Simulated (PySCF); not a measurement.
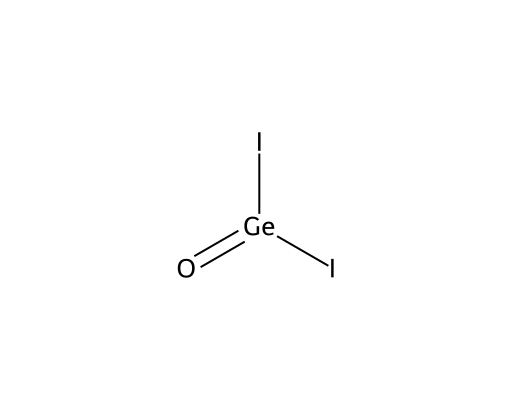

Figure made from data computed with PySCF.

Give its SMILES.

[O]=[Ge]([I])[I]

Give the formula, hydrogens included.

GeI2O.

An optimisation with PBE0/def2-SVP with core potentials gave a structure of which point group?

C2v.

Cost: the PySCF run behind this (4 atoms in its input) took 2.4 min of wall time on 4 threads (processor not recorded).
